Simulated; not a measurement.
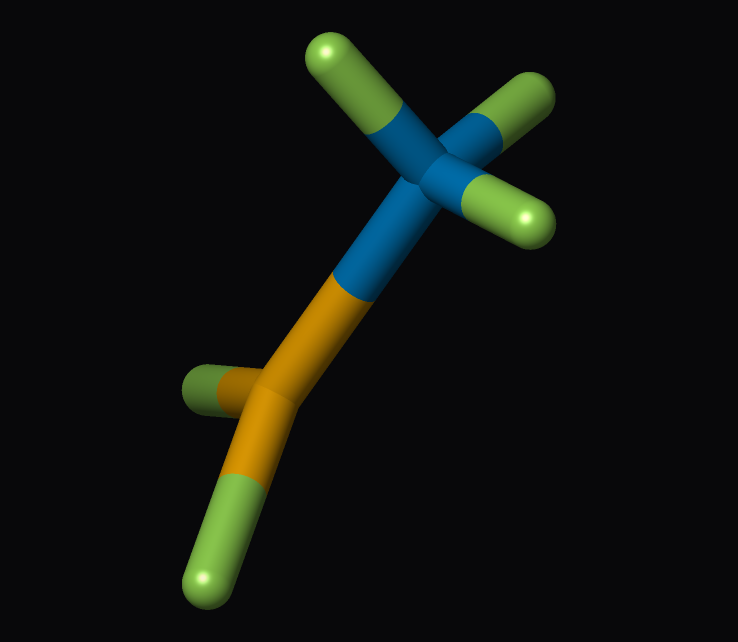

Simulated data, not a measurement (program: the program).

The picture shows a molecular structure as a stick model. Every bond is drawn as one stick, whatever its order. Colours: aluminium orange, carbon blue, hydrogen green.

Count the atoms of each element.

CH₅Al, 7 atoms: 1 carbon, 5 hydrogen and 1 aluminium.

Count the bonded pairs by element.

3 C–H, 2 Al–H, 1 C–Al. Sticks follow a distance rule.

The PBE0-D4/def2-TZVP relaxation behind this (7 atoms in its input) took 3.9 s of wall time on 4 threads of Arm Neoverse V1. The host was shared, so the time is rough. The program was a development build.
